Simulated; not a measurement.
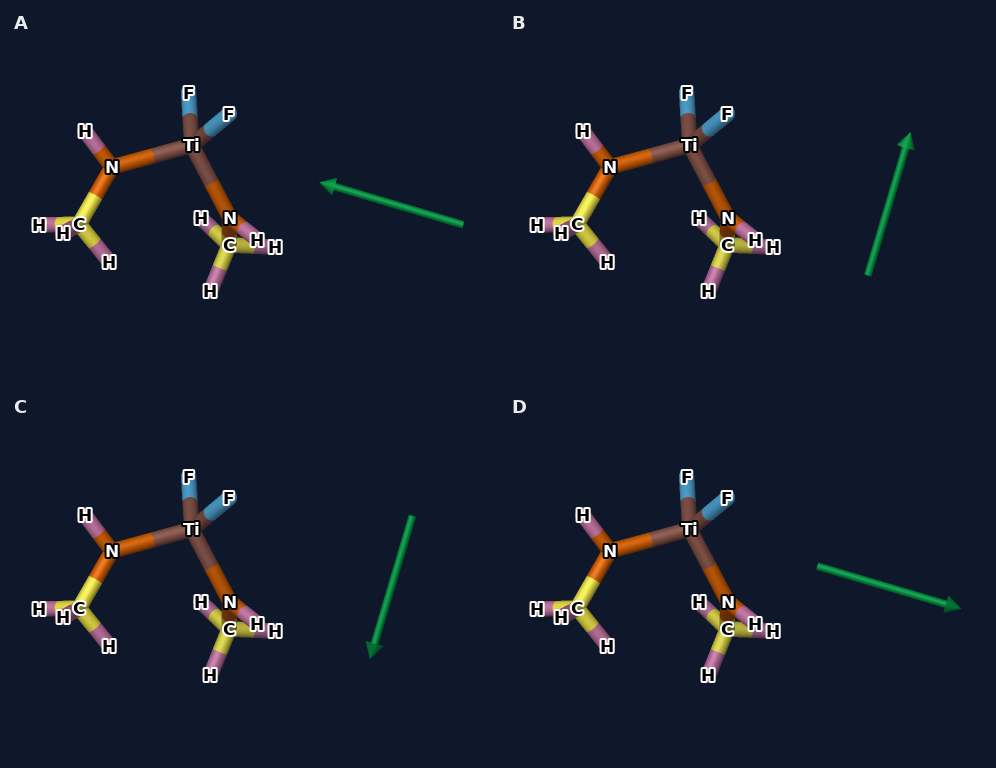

The same molecule four times, each with an arrow. The species is neutral and a spin singlet. Computed geometry: PBE0-D4/def2-TZVP optimisation. Method: RKS ωB97M-V/def2-TZVPP.

> Which arrow points along the dipole moment, from the negative to the positive end?

C. The dipole moment is 3.22 D.

Run time: the wB97M-V/def2-TZVPP single point behind this needed 4.2 s of wall time on one NVIDIA H100 GPU, with 2 threads (processor not recorded). Shared GPU; development build.
